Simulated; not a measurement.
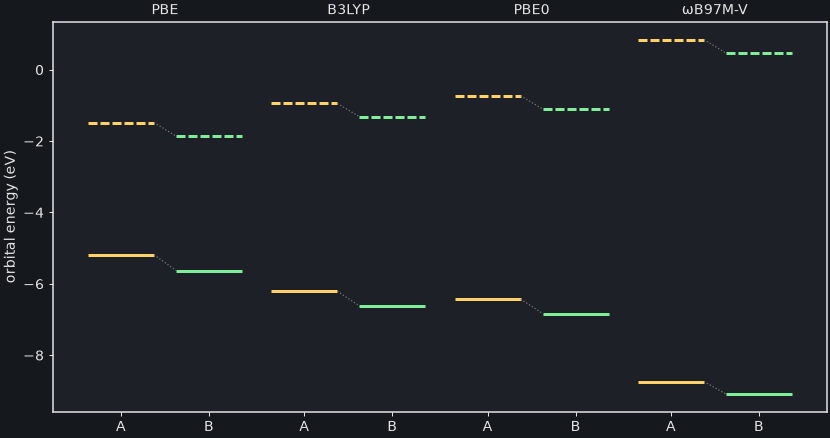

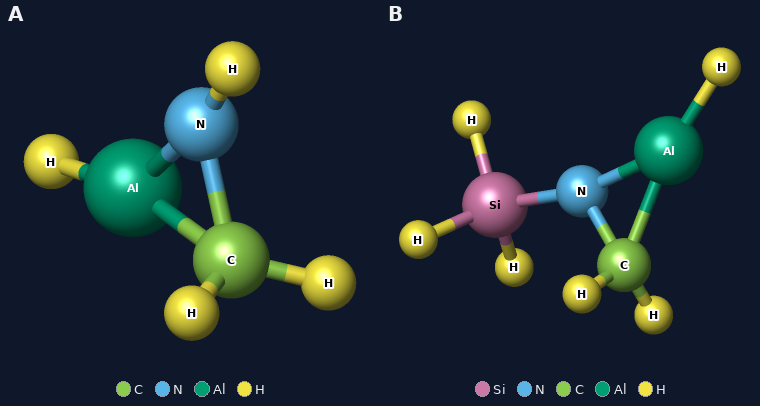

One change: A, CH₄AlN (SMILES [CH2]1[NH][AlH]1), becomes B, CH₆AlNSi (SMILES [SiH3][N]1[CH2][AlH]1). H on N is replaced by SiH₃. HOMO (solid) and LUMO (dashed) computed in def2-TZVPP at PBE0-D4/def2-TZVP geometries, both minima by their frequencies, gas phase. Empty levels above zero depend strongly on the basis.

**What does the change do to HOMO and LUMO?**

PBE: the HOMO falls by 0.44 eV, the LUMO falls by 0.38 eV, and the separation goes from 3.70 to 3.77 eV. B3LYP: the HOMO falls by 0.41 eV, the LUMO falls by 0.37 eV, and the separation goes from 5.26 to 5.30 eV. PBE0: the HOMO falls by 0.40 eV, the LUMO falls by 0.37 eV, and the separation goes from 5.70 to 5.73 eV. ωB97M-V: the HOMO falls by 0.35 eV, the LUMO falls by 0.38 eV, and the separation goes from 9.58 to 9.55 eV.

**Do the functionals agree on the effect?**

They agree on the direction for both levels; the HOMO shift lies between −0.44 and −0.35 eV and the LUMO shift between −0.38 and −0.37 eV, while the separations themselves differ by up to 5.9 eV between functionals.
